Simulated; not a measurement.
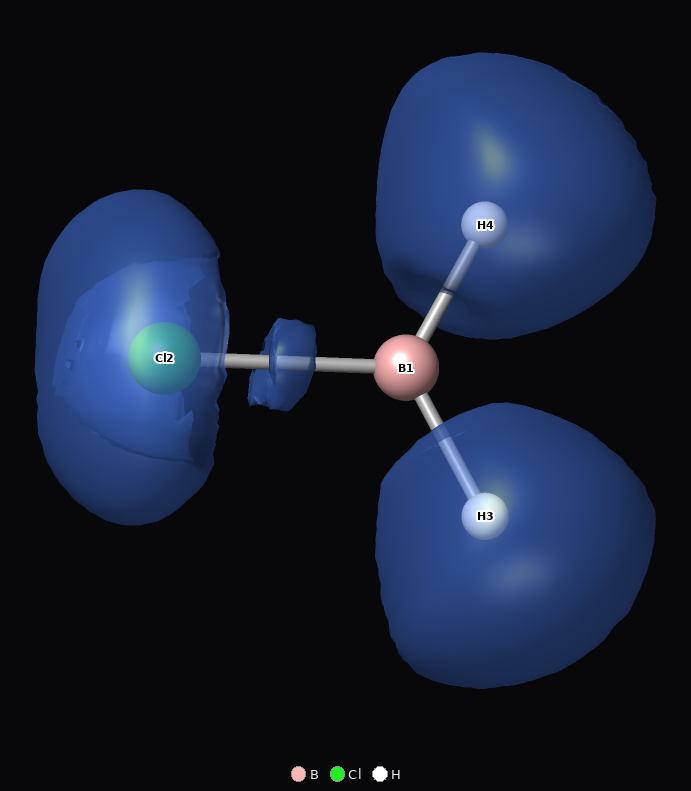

Figure 1: BClH2. Isosurface of the ELF at 0.85 (blue), seen at a tilt. Only the valence region is drawn (cores and ρ < 0.01 e/Å³ removed).

These are results of RKS PBE0-D4/def2-SVP, not measurements.

```xyz
4

B     0.3522    0.0000    0.0746
Cl    0.7247    0.0000    1.7724
H     1.2658    0.0000   -0.7081
H    -0.8064    0.0000   -0.2519
```

**Where are the electrons localised?**

The ELF exceeds this value in one region between bonded B–Cl atoms (shared pairs), two regions around hydrogen nuclei and one ring or bowl of non-bonding electrons around Cl.

Values along some short contacts:
B–Cl (1.74 Å): the ELF peaks at about 0.90 between the atoms: a shared but strongly polarised pair. B–H (1.20 Å): the ELF climbs to about 1 towards the hydrogen, as it does in any bond to H: an ordinary covalent bond to hydrogen.

The PBE0-D4/def2-SVP relaxation behind this (4 atoms in its input) took 3.9 s of wall time on one thread of Arm Neoverse V1, with a peak memory of 0.098 GiB. The host was shared with other jobs. The program was a development build.
